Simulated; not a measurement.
System: LaSe₂, space group I4/mmm (No. 139), 3 atoms in the cell.

```
La Se
1.0
    -2.91835    2.91835    2.91380
     2.91835   -2.91835    2.91380
     2.91835    2.91835   -2.91380
La Se
1 2
Cartesian
  0.0000 0.0000 2.9138
  0.0000 2.9183 0.0000
  2.9183 0.0000 0.0000
```

Level of theory: DFT PBE, scalar-relativistic, plane waves, PAW, no spin polarisation, 12×12×12 k mesh, 420 eV cutoff, Gaussian smearing of 0.1 eV.

What will the band structure look like? The path is Γ–X–M–Γ–Z|Z0–M|X–P–N–Γ.

A metal: 1 band crosses the Fermi level along this path. Bands cross the Fermi level on Γ–Z, X–P and N–Γ, and not on Γ–X, X–M, M–Γ, Z0–M and P–N. At N the nearest levels lie 2.16 eV below and 1.10 eV above the Fermi level.

The structure is an invented one, so it need not be a known or stable phase.

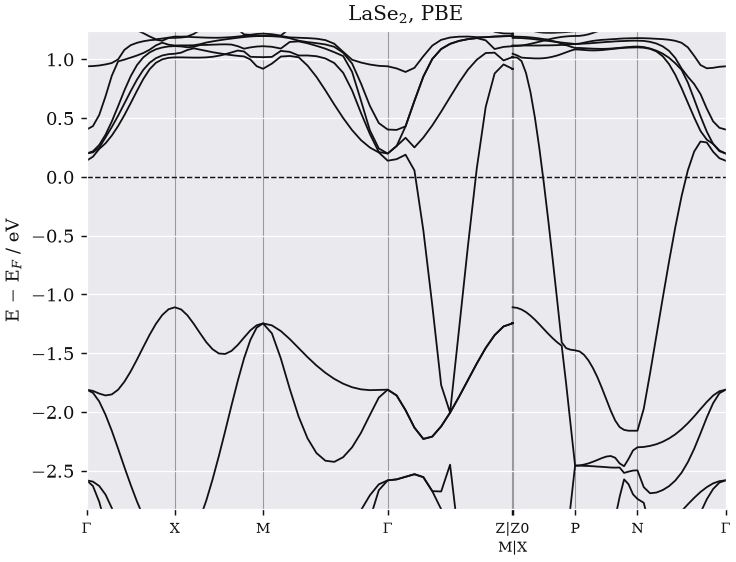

Band structure. Energies are counted from the Fermi level.

Time and hardware: the PBE single point behind this (3 atoms in its input) needed 76 s of wall time on one thread of Arm Neoverse V1, with a peak memory of 0.77 GiB. The host was shared with other jobs. The program was a development build.
